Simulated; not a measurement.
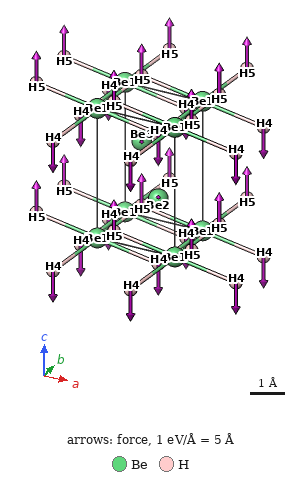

Starting geometry of a crystal of Be₃H₂ (a generated structure, set up in P-3m1) (coarse preliminary run) with the computed forces as purple arrows. The picture is a ball-and-stick view of the cell of the calculation, seen slightly off an axis.

Level of theory: DFT PBE, scalar-relativistic, plane waves, PAW.

The input:
```yaml
crystal:
  lattice:
    - [3.28884823, 0.0, 0.0]
    - [-1.64442411, 2.84822611, 0.0]
    - [0.0, 0.0, 4.028]
  atoms:
    - { symbol: Be, position: [0.0, 0.0, 0.0] }
    - { symbol: Be, position: [0.66666667, 0.33333333, 0.33333333] }
    - { symbol: Be, position: [0.33333333, 0.66666667, 0.66666667] }
    - { symbol: H, position: [0.66666667, 0.33333333, 0.83333333] }
    - { symbol: H, position: [0.33333333, 0.66666667, 0.16666667] }
basis:
  ecutwfc: 420
kpoints:
  mp_grid: { grid: [6, 6, 4] }
hamiltonian:
  xc: pbe
scf:
  occupations: { method: gaussian, width: 0.1 }
  lower_state_search: "off"
output:
  forces: true
  stress: true
  eigenvalues: true
relax:
  adjacent_minimum: "off"
  f_tol: 0.04
  max_steps: 70
  cell: { stress_tol: 0.4 }
```

Command:
```bash
dft run input.yaml --threads 1 --pin off --max-ram 2048MiB --backend cpu --events-out ev --progress --plain --runs-dir out
```

Question: Is this structure relaxed? If not, where do the atoms go?

Answer: It isn't relaxed: the largest force vector, on H atoms, is 0.20 eV/Å. The atoms end up moving mostly along the starting forces (cosine between the two patterns 0.88). The largest moves relative to the cell, 1.53 Å, are those of H4 and H5. H5 goes along +c. By element the largest moves are H 1.53 Å, Be 0.59 Å. Cell: a = b 3.289 → 2.291 Å (−30.3 %), c 4.028 → 7.334 Å (+82.1 %). Volume −11.6 %. Some distances before and after: Be1–H4 2.014 → 3.050 Å, Be2–H5 2.014 → 1.599 Å. New near contacts form: Be2–H5 (2.01 → 1.60 Å), Be3–H4 (2.01 → 1.60 Å). The space group stays P-3m1 (No. 164). The energy falls by 643 meV per atom in 22 accepted moves (25 points after the start). Largest force component: 0.2 eV/Å at the start, 0.005 eV/Å at the end. The pressure goes from −7.01 to 0.08 GPa. The SCF was repeated 3 times at an unchanged geometry on a basis and grid sized afresh for the cell, which shifted the energy by 50.7 meV per atom at most. The run took 16 s on 1 thread of Intel(R) Xeon(R) Platinum 8488C (Sapphire Rapids), on a shared host, peak memory 0.35 GiB.

Limits of the set-up: the k-point mesh may be coarse for a cell with partly filled bands.
